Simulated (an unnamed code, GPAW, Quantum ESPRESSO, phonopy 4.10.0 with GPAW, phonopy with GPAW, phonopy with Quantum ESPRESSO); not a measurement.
The system is SiTe, space group F-43m.

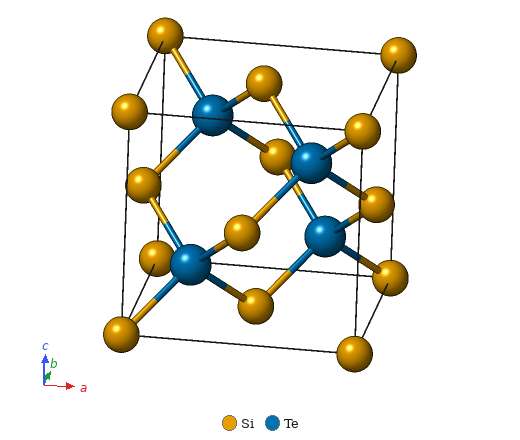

The structure (silicon orange, tellurium blue). Bonds to atoms that aren't drawn are left out. Some periodic images of atoms are drawn too.

```xyz
2
Lattice="0.0000 3.2767 3.2767 3.2767 0.0000 3.2767 3.2767 3.2767 0.0000" Properties=species:S:1:pos:R:3 pbc="T T T"
Si    0.0000    0.0000    0.0000
Te    4.9151    4.9151    4.9151
```

Computed with phonopy 4.10.0 with GPAW 26.7.0: DFT PBE, scalar-relativistic, plane waves, GPAW PAW setups. Settings: cutoff 800 eV, smearing width 0.1 eV, 12×12×12 k-mesh, 1×1×1 supercell, displacement 0.02 Å, n displaced cells 2.

No LO-TO term; unit eigenvectors of the mass-weighted matrix.

**Question.** Predict the vibrational modes at Γ.

2 atoms give 6 modes, of which three are translations at zero and 3 are optical. In the optical mode the centre of mass rests, so Si takes the share M(Te)/(M(Si) + M(Te)) = 82 % of the kinetic energy. The highest mode in this list at Γ lies at 176.9 cm⁻¹.

The modes at Γ (shares of kinetic energy by element, %):

| mode | frequency (cm⁻¹) | symmetry | Si % | Te % |
| --- | --- | --- | --- | --- |
| 1 | 0.0 | T2 | 18 | 82 |
| 2 | 0.0 | T2 | 18 | 82 |
| 3 | 0.0 | T2 | 18 | 82 |
| 4 | 176.9 | T2 | 82 | 18 |
| 5 | 176.9 | T2 | 82 | 18 |
| 6 | 176.9 | T2 | 82 | 18 |

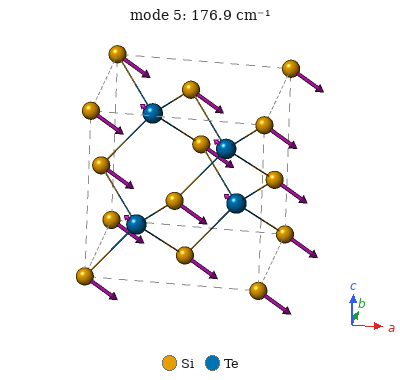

Displacement patterns of mode 5 at Γ; arrows are exaggerated.

Run time: 2.7 min on 2 MPI ranks of AMD EPYC 7R13 (Zen 3), shared host (GPAW, forces on displaced supercells, PBE, SiTe, 2 atoms, k-mesh 12×12×12, supercell 1×1×1).

[Host names and launcher messages were left out of these logs when they were recorded.]

[Logs are printed without paths, hosts, clocks, repeated set-up lines and the standing remarks that a program may print on its own settings, such as how far it seeks lower states.]

[Hosts, paths, dates, database ids (printed as entryN), source tags and the programs' standing remarks are cut or masked in the printed files.]

[This study's Quantum ESPRESSO runs used version 7.5.]
